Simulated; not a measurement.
# Calculations on HfSi$_{3}$

### Relaxation

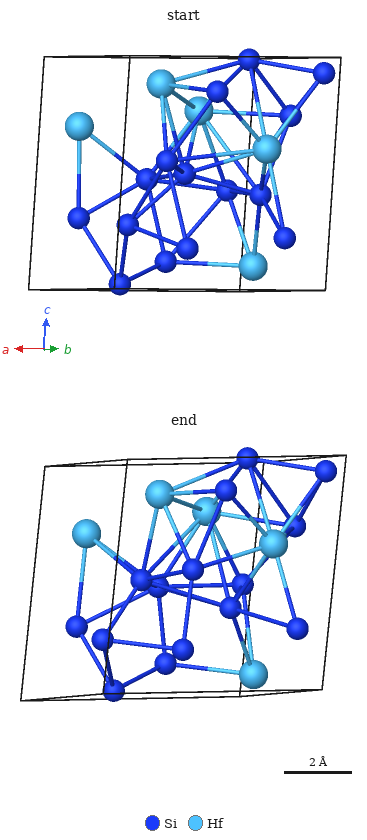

The structure of an amorphous cell of composition HfSi₃ (coarse preliminary run) before (top) and after (bottom) a relaxation, at one scale.

Style: ball-and-stick. Shown: the cell of the calculation (origin shifted), from a free direction.

Case: the quenched liquid.

Computed with DFT PBE, scalar-relativistic, plane waves, PAW.

Input file:
```yaml
crystal:
  lattice:
    - [6.779293, -0.073853, -0.246712]
    - [-0.073853, 7.081363, -0.054389]
    - [-0.246712, -0.054389, 7.047265]
  atoms:
    - { symbol: Si, position: [0.0432545865, 0.0203786553, 0.8730497265] }
    - { symbol: Si, position: [0.3903642833, 0.3684925336, 0.9408458053] }
    - { symbol: Si, position: [0.8985629015, 0.7037587371, 0.3740471633] }
    - { symbol: Si, position: [0.566218017, 0.1306177313, 0.4664857239] }
    - { symbol: Si, position: [0.479500526, 0.6786724577, 0.6170968439] }
    - { symbol: Si, position: [0.6401366768, 0.3586774836, 0.7191547677] }
    - { symbol: Si, position: [0.4134021336, 0.9868559035, 0.918610655] }
    - { symbol: Si, position: [0.1647493725, 0.4750046573, 0.4311504699] }
    - { symbol: Si, position: [0.0393638396, 0.7207351005, 0.6652114619] }
    - { symbol: Si, position: [0.4484920301, 0.8286786501, 0.2900208636] }
    - { symbol: Si, position: [0.2939728322, 0.9784252519, 0.5657483779] }
    - { symbol: Si, position: [0.587939351, 0.6370750372, 0.9923802538] }
    - { symbol: Si, position: [0.0317017636, 0.38459579, 0.8526930223] }
    - { symbol: Si, position: [0.9031874455, 0.3588581074, 0.1931465851] }
    - { symbol: Si, position: [0.7107853475, 0.9546543888, 0.7497592299] }
    - { symbol: Hf, position: [0.1343863944, 0.6773818998, 0.0463794924] }
    - { symbol: Hf, position: [0.7555938329, 0.0012905303, 0.1430587339] }
    - { symbol: Hf, position: [0.5731116088, 0.4729883173, 0.3243363854] }
    - { symbol: Hf, position: [0.9563373305, 0.1689870449, 0.5479729604] }
    - { symbol: Hf, position: [0.2607786968, 0.1660348351, 0.2125588836] }
  symmetry: { detect: false }
basis:
  ecutwfc: 420
kpoints:
  mp_grid: { grid: [2, 2, 2], shift: [0.5, 0.5, 0.5] }
hamiltonian:
  xc: pbe
scf:
  occupations: { method: gaussian, width: 0.1 }
  lower_state_search: "off"
output:
  forces: true
  stress: true
  eigenvalues: true
relax:
  adjacent_minimum: "off"
  f_tol: 0.04
  max_steps: 70
  cell: { stress_tol: 0.3 }
```

Launched with:
```bash
dft run input.yaml --threads 2 --pin off --max-ram 5120MiB --backend cpu --events-out ev --progress --plain --runs-dir out
```

> Describe what moved and what it gained.

The atom that moves furthest relative to the cell is Si2 (1.28 Å along [3 −1 0]). By element the largest moves are Si 1.28 Å, Hf 0.34 Å. The drawn cell changes at constant volume: a 6.784 → 7.041 Å (+3.8 %), b 7.082 → 6.808 Å (−3.9 %), c 7.052 → 7.111 Å (+0.8 %), α 90.9° → 87.9°, β 94.1° → 97.2°. Among the contacts that change: Si2–Hf16 2.941 → 4.238 Å, Si2–Si14 3.796 → 2.607 Å, Si12–Si13 4.188 → 3.038 Å, Si7–Si13 3.877 → 2.869 Å. New near contacts form: Si2–Hf17 (3.85 → 2.87 Å). Bond angles that change, for instance: Si2–Si12–Hf16 63.1° → 108.2°, Si2–Si12–Hf17 163.0° → 124.6°, Si6–Si2–Si7 83.2° → 121.0°. The energy falls by 2.314 eV per cell of the calculation in 15 accepted moves (19 points after the start). Largest force component left free by the constraints: 1.7 eV/Å at the start, 0.02 eV/Å at the end. The pressure goes from 3.16 to −0.02 GPa. The line search rejected the trial steps at points 6, 13, 17 of the run, counted from 0. At 1 point the geometry stayed and the basis and grid were re-selected for the new cell (energy shift of 2.4 meV per cell of the calculation at most each time).

Limits of the set-up: the periodic images lie only 6.8 Å apart, so the values are limited by the cell's size.

### Dynamics

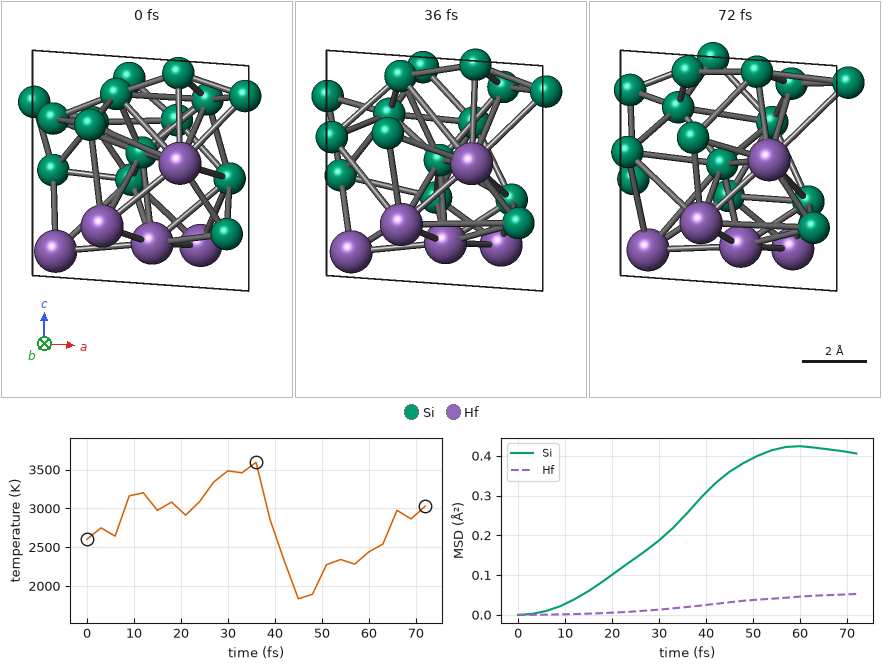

First-principles dynamics of an amorphous cell of composition HfSi$_{3}$ (20 atoms in the cell), 72 fs long. Frames and the history of the run. The picture is a ball-and-stick view of the simulation cell, seen along the b axis. Bonds to atoms that aren't drawn are left out.

Computed with DFT PBE, scalar-relativistic, plane waves, PAW. Settings: plane-wave cutoff 320 eV; k-point mesh 1 × 1 × 1; Fermi-Dirac smearing 0.236 eV; volume 0.96 times that of the reference cell; set temperature 2740 K; time step 3 fs.

What happens in this trajectory?

Answer. In the second half of the run the atoms are, in the root-mean-square, this far from where they began (common drift taken out): Si 0.62 Å, Hf 0.20 Å. The run lasts only 72 fs, too short to tell vibration from diffusion. Bond changes: 3 Si–Si bonds break between 33 fs and 48 fs; one Si–Si bond forms at about 36 fs. Over the second half the temperature averages 2558 K (spread ±471 K). The potential energy still changes at the end, so equilibrium isn't shown. The potential energy in the second half lies on average 127 meV per atom below the first frame. The mean pressure there is 11.9 GPa.

Limits of the set-up: the cutoff lies below the recommended one; the periodic images lie only 6.8 Å apart, so the values are limited by the cell's size.

Cost: 35 s on 2 threads of AMD EPYC 9R14 (Zen 4), on a shared host, peak memory 0.55 GiB.

### Dynamics

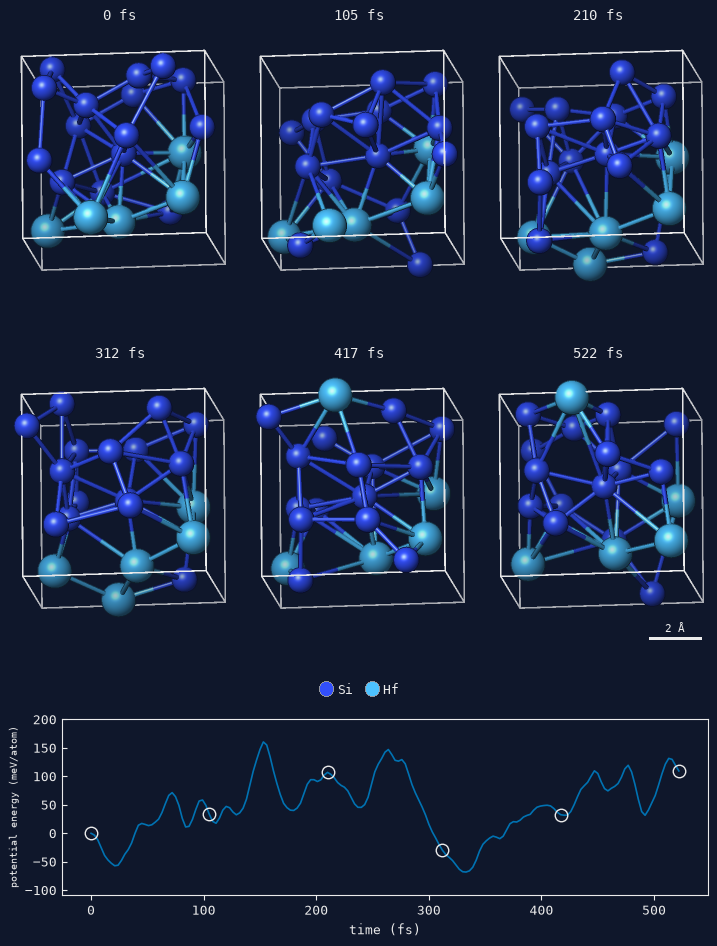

First-principles dynamics of an amorphous cell of composition HfSi₃ (20 atoms in the cell), 522 fs long. Frames and the history of the run. Style: ball-and-stick. Shown: the simulation cell, from a free direction. Atoms that leave the cell re-enter on the other side. Bonds to atoms that aren't drawn are left out.

These are results of DFT PBE, scalar-relativistic, plane waves, PAW, not measurements. Run with plane-wave cutoff 420 eV; k-point mesh 1 × 1 × 1; Fermi-Dirac smearing 0.236 eV; volume 0.96 times that of the reference cell; set temperature 2740 K; time step 3 fs.

Q: Describe the run.

A: The mean temperature in the second half is 2435 K (standard deviation 366 K). The potential energy in the second half lies on average 46.7 meV per atom above the first frame. The mean pressure there is 10.3 GPa. Root-mean-square distances from the starting positions over the second half, with the common drift of all atoms taken out: Si 1.10 Å, Hf 0.81 Å. That is a large part of the typical shortest distance between atoms in the first frame, about 2.3 Å and still growing: the atoms leave their places as in a liquid. Bond changes: 27 Si–Si bonds form between 69 fs and 519 fs; 28 Si–Si bonds break between 123 fs and 522 fs; one Si–Si contact opens and closes in turn.

Limits of the set-up: the periodic images lie only 6.8 Å apart, so the values are limited by the cell's size.

The run took 4.8 min on 2 threads of AMD EPYC 9R14 (Zen 4), on a shared host, peak memory 0.61 GiB.
